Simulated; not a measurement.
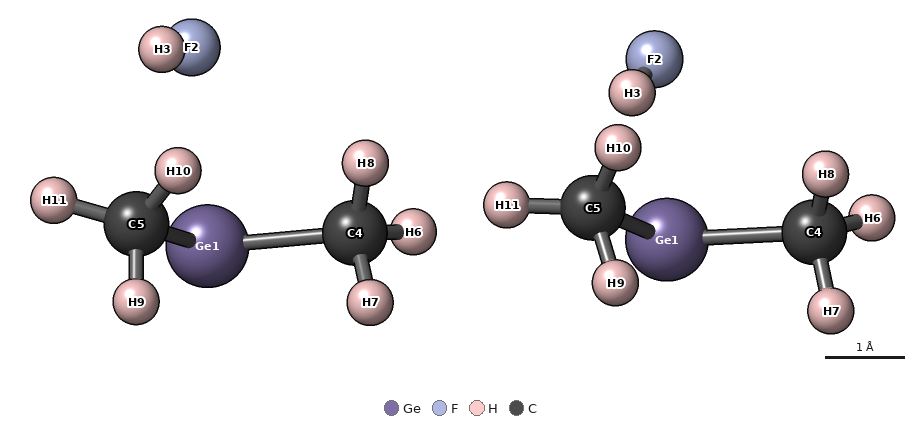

Two geometries of C₂H₇FGe (started from a transition state, displaced along its imaginary mode), drawn at one scale. One is the start of a relaxation, the other its converged end. Style: ball-and-stick. Shown at a tilt.

Level of theory: RKS PBE0-D4/def2-TZVP. (force threshold 0.005 eV/Å; at most 200 steps)

Question: Which geometry has the lower energy?

Answer: The left one is the relaxed one. After 17 accepted moves (19 points after the start) the energy has fallen by 58.0 kJ/mol. The largest force component goes from 6.9 to 0.0036 eV/Å. The line search rejected the trial steps at points 4, 13 of the run, counted from 0. H3 moves most after the best rigid fit: 0.56 Å. Largest moves by element: H 0.56 Å, F 0.22 Å, C 0.21 Å, Ge 0.09 Å. Some distances before and after: Ge1–H3 2.111 → 2.707 Å, Ge1–F2 2.301 → 2.525 Å, F2–H3 0.836 → 0.927 Å, Ge1–C5 2.072 → 2.018 Å. Among the angles between lasting bonds that change: Ge1–C5–H9 94.5° → 105.8°, Ge1–C5–H10 126.0° → 115.1°, H10–C5–H11 107.6° → 110.2°. Cost: 31 s on 8 threads of Arm Neoverse V1 (shared host).
